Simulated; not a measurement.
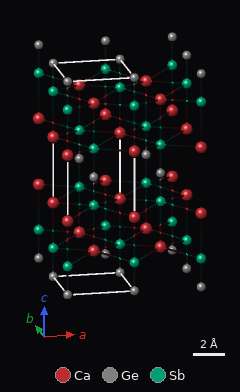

Crystalline Ca$_{2}$GeSb$_{2}$ (built on the K2NiO2-139 type type), before the relaxation. The picture is a ball-and-stick view of the conventional cell (2 times the calculation's cell), repeated 2 × 2 × 1 with one cell outlined, seen slightly off an axis. Lengths and directions refer to the drawn axes.

These are results of DFT, PBEsol, plane waves, PAW, not measurements.

Input file:
```yaml
crystal:
  lattice:
    - [-2.26548189, 2.26548189, 7.35577251]
    - [2.26548189, -2.26548189, 7.35577251]
    - [2.26548189, 2.26548189, -7.35577251]
  atoms:
    - { symbol: Ca, position: [0.6544074, 0.6544074, 0.0] }
    - { symbol: Ca, position: [0.3455926, 0.3455926, 0.0] }
    - { symbol: Ge, position: [0.0, 0.0, 0.0] }
    - { symbol: Sb, position: [0.1327108, 0.1327108, 0.0] }
    - { symbol: Sb, position: [0.8672892, 0.8672892, 0.0] }
kpoints:
  mp_grid: { grid: [6, 6, 6] }
hamiltonian:
  xc: pbesol
scf:
  occupations: { method: fermi_dirac, width: 0.03 }
relax:
  f_tol: 0.01
  cell: {}
  max_steps: 120
```

Command:
```bash
dft run input.yaml --threads 2 --pin off --max-ram 18432MiB --backend cpu --events-out ev --progress --plain --runs-dir out
```

Question: Where does the relaxation end?

Answer: The largest moves relative to the cell, 0.99 Å, are those of Sb4 and Sb5. Sb5 goes along −c. Largest moves by element: Sb 0.99 Å, Ca 0.90 Å. Ge stays in place. The volume changes by −16.2 %, with a = b 4.531 → 3.951 Å (−12.8 %), c 14.712 → 16.205 Å (+10.1 %). Among the contacts that change: Ca1–Ca2 4.543 → 3.204 Å, Ge3–Sb4 1.952 → 3.142 Å, Ca1–Ge3 3.927 → 3.221 Å, Ca1–Sb5 3.132 → 3.358 Å. New near contacts form: Ca1–Ca2 (4.54 → 3.20 Å). Near contacts open: Ge3–Sb4 (1.95 → 3.14 Å), Ge3–Sb5 (1.95 → 3.14 Å). Among the angles between lasting bonds that change: Sb4–Ca1–Sb4 168.6° → 122.3°, Ca1–Sb4–Ca1 168.6° → 122.3°, Sb4–Ca1–Sb5 95.7° → 61.1°. The space group stays I4/mmm (No. 139). The energy falls by 7.289 eV per cell of the calculation in 13 accepted moves (16 points after the start). Largest force component: 17 eV/Å at the start, 0.00085 eV/Å at the end. The pressure goes from 20.88 to 0.00 GPa. The line search rejected the trial step at point 10 of the run, counted from 0. The SCF was repeated twice at an unchanged geometry on a basis and grid sized afresh for the cell, which shifted the energy by 1.0 meV per cell of the calculation at most.

Final geometry:

```
CELL_PARAMETERS angstrom
-1.97558 1.97558 8.10233
1.97558 -1.97558 8.10233
1.97558 1.97558 -8.10233
ATOMIC_POSITIONS crystal
Ca 0.59886 0.59886 0.00000
Ca 0.40114 0.40114 0.00000
Ge 0.00000 0.00000 0.00000
Sb 0.19392 0.19392 0.00000
Sb 0.80608 0.80608 0.00000
```

The end point in the same view:

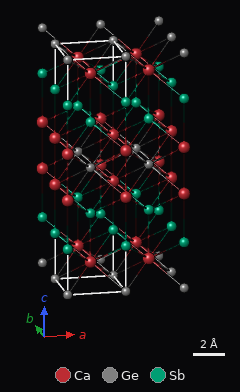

Cost: a run of the PBEsol relaxation behind this (5 atoms in its input) took 53 s on 2 threads of AMD EPYC 7R13 (Zen 3), with a peak memory of 0.66 GiB. The host was shared, so the time is rough. The program was a development build.
